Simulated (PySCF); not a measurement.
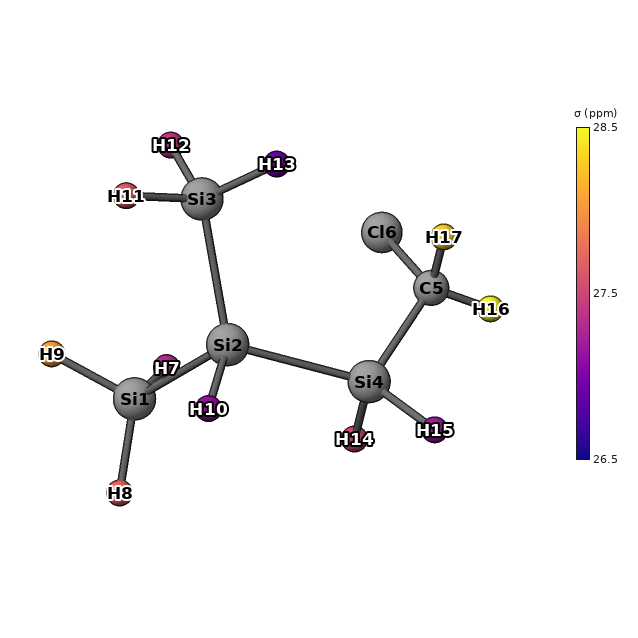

Atoms are coloured by their isotropic NMR shieldings (H only, the others grey). Geometry: a frame of a GFN2-xTB molecular-dynamics simulation, not a minimum. Properties computed with GIAO PBE0/pcSseg-1 NMR shielding, non-relativistic, gas phase (PySCF 2.14.0).

Give the isotropic NMR shieldings of the H atoms atom by atom.

```json
{"atom": "H7", "σ (ppm)": "27.32"}
{"atom": "H8", "σ (ppm)": "27.70"}
{"atom": "H9", "σ (ppm)": "28.05"}
{"atom": "H10", "σ (ppm)": "27.14"}
{"atom": "H11", "σ (ppm)": "27.64"}
{"atom": "H12", "σ (ppm)": "27.40"}
{"atom": "H13", "σ (ppm)": "26.96"}
{"atom": "H14", "σ (ppm)": "27.51"}
{"atom": "H15", "σ (ppm)": "27.20"}
{"atom": "H16", "σ (ppm)": "28.47"}
{"atom": "H17", "σ (ppm)": "28.28"}
```

Timing: the PBE0/pcSseg-1 NMR shielding run behind this (17 atoms in its input) took 75 s of wall time on one thread (processor not recorded).
